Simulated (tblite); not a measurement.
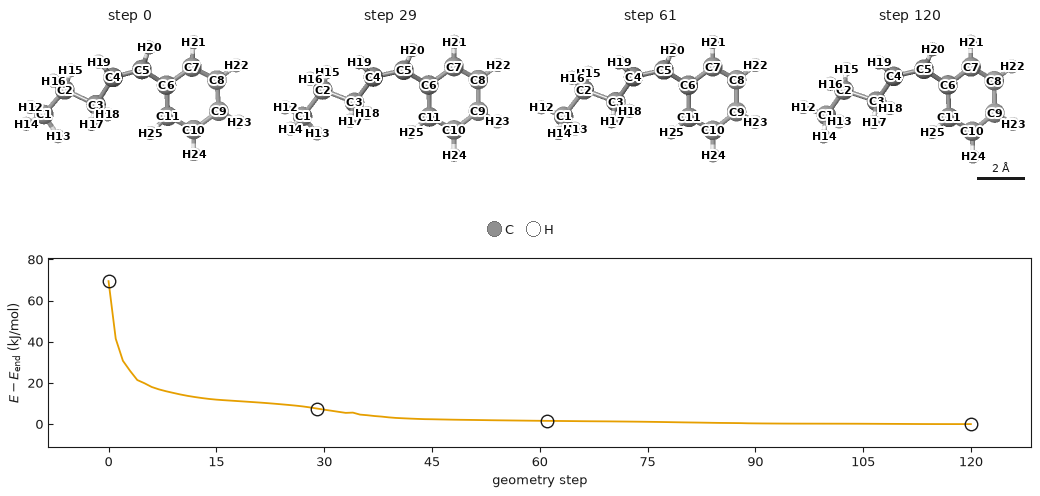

Frames of a relaxation of C₁₁H₁₄, marked on the history of the run. A ball-and-stick model, seen at a tilt.

The calculation used GFN2-xTB geometry optimisation, gas phase in tblite. 

What happens along the run?

Answer. The largest move after the best rigid fit is that of H13, 1.04 Å. Largest moves by element: H 1.04 Å, C 0.33 Å. Some distances before and after: C1–H13 1.141 → 1.088 Å, C4–C5 1.285 → 1.330 Å, C4–H19 1.123 → 1.083 Å, C2–C3 1.567 → 1.531 Å. Bond angles that change, for instance: C2–C3–C4 103.1° → 111.3°, C4–C3–H17 117.6° → 109.4°, C2–C3–H18 103.1° → 109.6°. Among other motions, torsion angles change about C1–C2 by about 40°. After 120 geometry steps the energy has fallen by 69.5 kJ/mol. Cost: 1.6 s on 2 threads of Intel(R) Xeon(R) Platinum 8259CL CPU @ 2.50GHz, with other jobs on the host. From step 0 to 29: H13 moves most (0.29 Å), energy −61.9 kJ/mol. From step 29 to 61: H14 moves most (0.40 Å), energy −5.99 kJ/mol. From step 61 to 120: H atoms move most (0.42 Å), energy −1.57 kJ/mol.

```csv
step,"E − E(0), kJ/mol"
0,0.00
1,-27.97
2,-38.70
3,-43.61
4,-48.05
5,-49.61
6,-51.42
7,-52.58
8,-53.50
9,-54.30
10,-55.08
16,-57.84
22,-59.25
27,-60.87
33,-64.02
39,-66.20
45,-67.12
51,-67.47
56,-67.70
62,-67.93
68,-68.12
74,-68.31
79,-68.58
85,-68.89
91,-69.16
97,-69.24
103,-69.28
108,-69.35
114,-69.45
120,-69.47
```
